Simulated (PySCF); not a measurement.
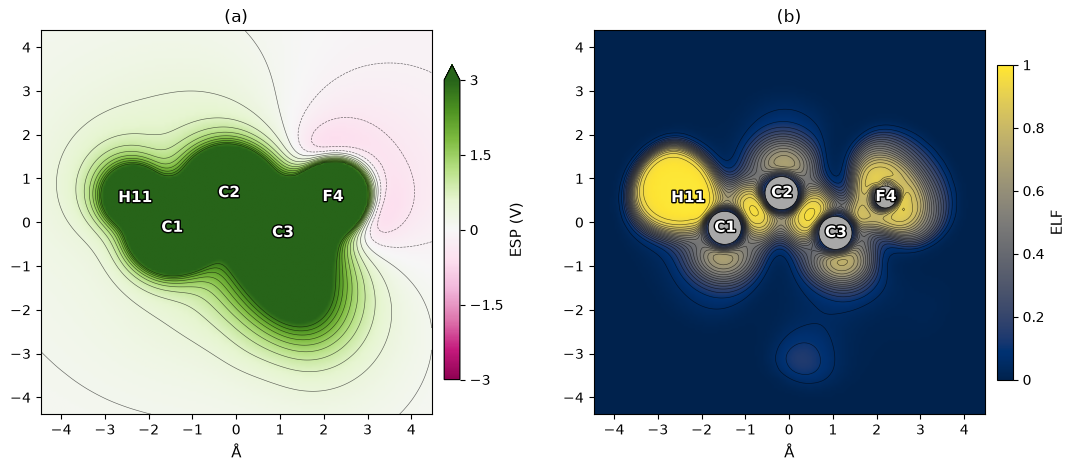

*C₄H₇F₂NSi. (a) molecular electrostatic potential; (b) electron localisation function on the plane of atoms C2, C1 and H11. Grey discs cover the atomic cores in the ELF map.*

Geometry: GFN2-xTB.

Method: PBE0/def2-SVPD, SCF density, gas phase (PySCF).

Input file:

```
{"job": {"kind": "uv", "xc": "PBE0", "basis": "def2-SVPD", "nstates": 8, "ntriplets": 3}, "charge": 0, "multiplicity": 1}
C      1.713297     0.147823     0.125919
C      0.703556    -0.547007    -0.775776
C     -0.698297    -0.576720    -0.156018
F     -1.551450    -1.238991    -1.053933
C     -0.686397    -1.322628     1.077848
N     -0.675842    -1.881807     2.075467
Si    -1.496405     1.168897     0.130015
F     -0.945828     2.073571    -1.079435
H      1.453511     1.196222     0.261615
H      1.751946    -0.330959     1.102653
H      2.702623     0.097374    -0.321924
H      0.634057    -0.030195    -1.735331
H      1.018356    -1.576572    -0.969161
H     -2.928107     1.045196    -0.050122
H     -0.999434     1.783783     1.346271
```

Launched as:

```sh
OMP_NUM_THREADS=1 python probes_run.py task.json out
```

**Read the bonding off the picture.**

The plane passes through C, F and H nuclei.
C–F (1.40 Å): the ELF peaks at about 0.85 between the atoms: a shared but strongly polarised pair.
C–H (1.09 Å): the ELF climbs to about 1 towards the hydrogen, as it does in any bond to H; an ordinary covalent bond to hydrogen.
C–C (1.52 Å): the ELF peaks at about 0.95 between the atoms; a shared electron pair.
The ELF also peaks beside F4, away from the bonds: lone-pair regions.
Outside the dense part of the molecule the potential is most negative (−0.6 V) near F4.

The TDDFT PBE0/def2-SVPD run behind this (15 atoms in its input) took 57 s on one thread of Arm Neoverse V1, with a peak memory of 0.85 GiB. The host was shared with other jobs, which can slow a run.
